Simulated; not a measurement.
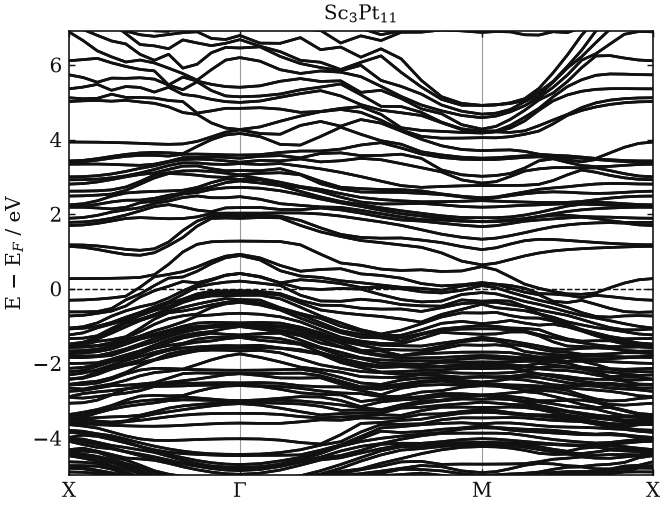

Band structure. Energies are counted from the Fermi level.

System: a (100) slab cut from ScPt$_{3}$ (Pm-3m), of composition Sc$_{3}$Pt$_{11}$ (not the bulk's), ended by Pt planes, 14 atoms in the cell.

```xyz
14
Lattice="4.0048 0.0000 0.0000 0.0000 4.0048 0.0000 0.0000 0.0000 27.0143" Properties=species:S:1:pos:R:3 pbc="T T T"
Pt    2.0024    0.0000    7.5848
Pt    0.0000    2.0024    7.5848
Sc    0.0000    0.0000    9.4574
Pt    2.0024    2.0024    9.5127
Pt    2.0024    0.0000   11.5122
Pt    0.0000    2.0024   11.5122
Sc    0.0000    0.0000   13.5071
Pt    2.0024    2.0024   13.5071
Pt    2.0024    0.0000   15.5020
Pt    0.0000    2.0024   15.5020
Sc    0.0000    0.0000   17.5569
Pt    2.0024    2.0024   17.5016
Pt    2.0024    0.0000   19.4295
Pt    0.0000    2.0024   19.4295
```

Level of theory: DFT PBE, spin-orbit coupling, plane waves, PAW, 9×9×1 k mesh, 420 eV cutoff, Gaussian smearing of 0.1 eV.

> Is there a gap at the Fermi level?

A metal: 12 spinor bands cross the Fermi level along this path (the two partners of a degenerate pair count as two).

> On which lines of the path do bands cross the Fermi level?

Bands cross the Fermi level on every line of the path.

> Which levels at X lie nearest to the Fermi level?

At X the nearest levels lie 0.31 eV below and 0.27 eV above the Fermi level.

Run time: the PBE single point with spin-orbit coupling behind this (14 atoms in its input) took 34 min (wall time) on 4 threads of Arm Neoverse V1, with a peak memory of 8 GiB. The command was `dft run input.yaml --threads 4 --pin off --max-ram 10240MiB --backend cpu --events-out ev --progress --plain --runs-dir out`. The host was shared, so the time is rough. The program was a development build.
